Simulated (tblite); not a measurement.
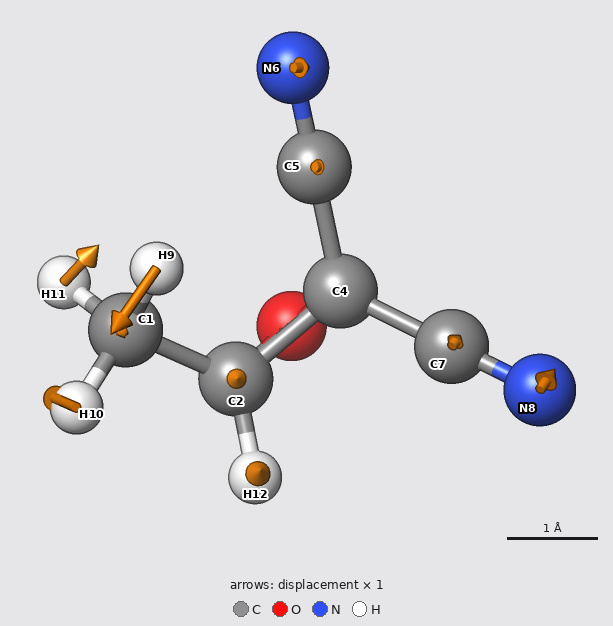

This is a relaxation of C5H4N2O. The starting structure is drawn; orange arrows show the displacements, at their true length. The two geometries are superimposed by the best rigid fit.

A ball-and-stick model, seen face on.

Theory: GFN2-xTB geometry optimisation, gas phase in tblite. 

Question: What happened in the run?

Answer: After 84 geometry steps the energy has fallen by 51.2 kJ/mol. An H atom moves most after the best rigid fit: 0.95 Å. Largest moves by element: H 0.95 Å, N 0.38 Å, C 0.26 Å, O 0.24 Å. Some distances before and after: C–O 1.353 → 1.408 Å, C–H 1.128 → 1.088 Å, C–C 1.469 → 1.439 Å, C–C 1.522 → 1.494 Å. Among the angles between lasting bonds that change: C–C–C 111.2° → 121.0°, C–C–C 113.6° → 119.4°, C–C–C 118.8° → 113.4°. Among other motions, torsion angles change about C–C by about 60°.

Time and hardware: the GFN2-xTB geometry optimisation behind this (12 atoms in its input) took 0.94 s on one thread of Intel Xeon at 2.7 GHz, with a peak memory of 0.18 GiB. The host was shared with other jobs, which can slow a run.
